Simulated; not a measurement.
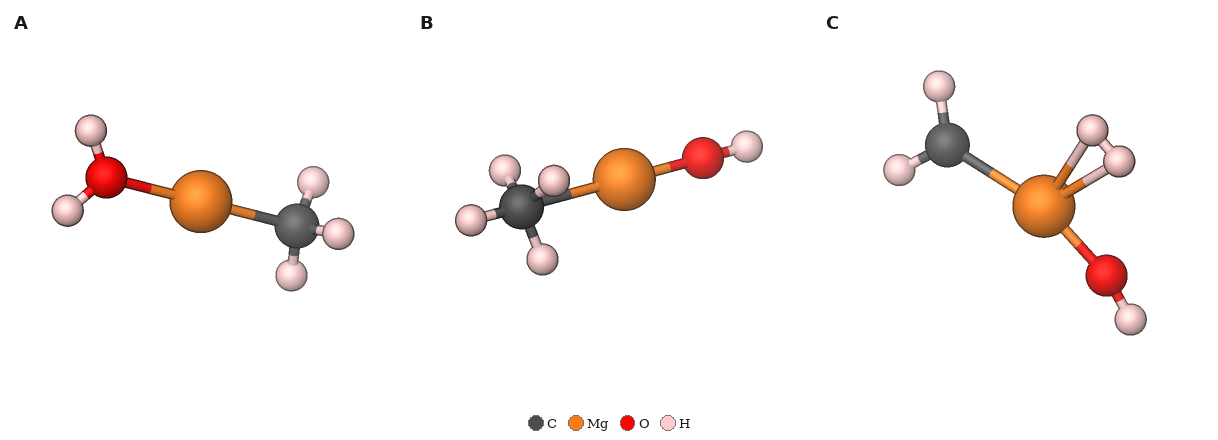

3 stationary structures of one formula. The species has charge +1 and is a spin singlet. Geometries: PBE0-D4/def2-TZVP. Electronic energies: RHF-CCSD(T) (frozen core)/def2-TZVPP, without zero-point energy. No frequency run is at hand to confirm each as a minimum. Each is one conformer, not always the lowest.

Question: Rank them by energy, lowest first.

Answer: A is lowest; B lies 0.117 eV above it, C lies 3.923 eV above it (C1).

Cost: 3 timed runs behind this (CCSD(T)/def2-TZVPP; inputs of 8 atoms) took 34 to 40 s of wall time each, on 2 threads of Arm Neoverse V1. The hosts were shared, so the times are rough. The program was a development build.
